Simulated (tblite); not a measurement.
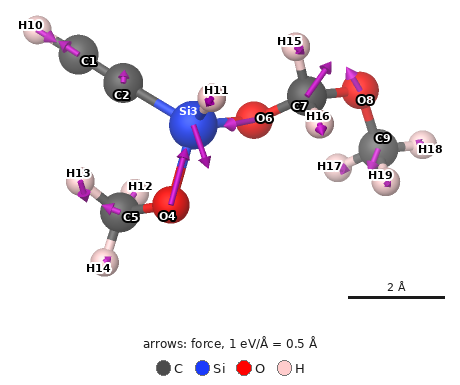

Starting geometry of C5H10O3Si with the computed forces as purple arrows. Style: ball-and-stick. Shown face on.

The calculation used GFN2-xTB geometry optimisation, gas phase (tblite 0.8.0). 

### What follows when this structure is relaxed?

It isn't relaxed: the largest force vector, on O4, is 2.54 eV/Å. The final displacements have little in common with the starting forces (cosine between the two patterns 0.21). The atom that moves furthest after the best rigid fit is H12 (1.50 Å). By element the largest moves are H 1.50 Å, C 0.98 Å, O 0.96 Å, Si 0.34 Å. Near-neighbour distances that change, for instance: Si3–O4 1.745 → 1.611 Å, Si3–O6 1.684 → 1.614 Å, C5–H13 1.124 → 1.091 Å, C1–H10 1.083 → 1.053 Å. Among the angles between lasting bonds that change: Si3–O4–C5 104.0° → 127.4°, Si3–O6–C7 108.8° → 126.0°, O4–Si3–O6 109.5° → 99.7°. Among other motions, groups turn about Si3–O4 by about 85°, O4–C5 by about 80°, Si3–O6 by about 70°. After 123 geometry steps the energy has fallen by 1.171 eV. Cost: 1 s on 1 thread of Arm Neoverse V1, with other jobs on the host.
